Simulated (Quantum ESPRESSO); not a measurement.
# Band structure of CdBr₂

A single layer of CdBr₂ with a hexagonal cell, 3.1 Å from its lowest to its highest nuclei, with a = 4.066 Å in the plane. The bands below were computed with PBE in Quantum ESPRESSO (a plane-wave cutoff of 1279 eV). Dots are the computed points. Zero is the top of the valence band.

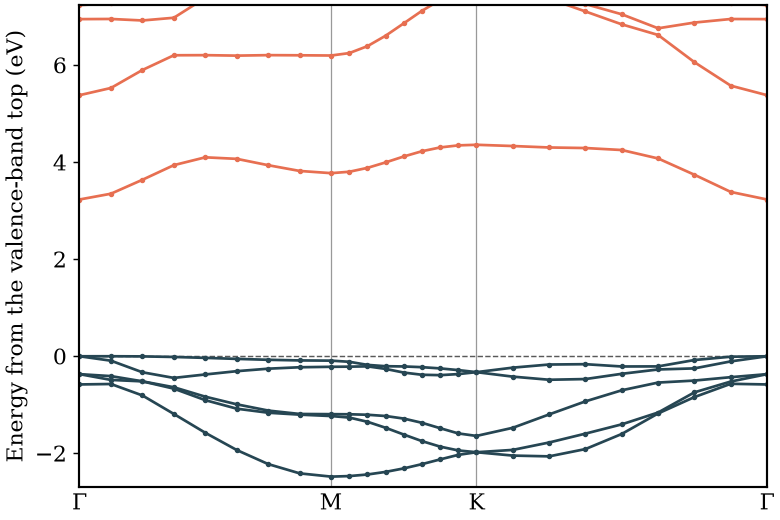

Both band edges lie at Γ on this path. The smallest gap on the path, 3.23 eV, is a vertical one to within 0.01 eV. The uppermost set of filled bands, five in number, spans 2.5 eV on these lines. Gaps from PBE tend to fall short of measured ones, often by a third or more. Spin–orbit coupling isn't included.

Wall times in the study that this comes from, which may hold more runs than are used here (Quantum ESPRESSO's pw.x, PBE, CdBr2, 3 atoms, cutoff 94 Ry), all on 8 MPI ranks of Arm Neoverse V2, shared host:

| run | k-mesh | wall time |
| --- | --- | --- |
| SCF | 9×9×1 | 23 s |
| bands at fixed density | – | 14 s |

Each time is that of one step. Some steps read the files of earlier runs, which need not all be listed here.

[This study's Quantum ESPRESSO runs used version 7.5.]
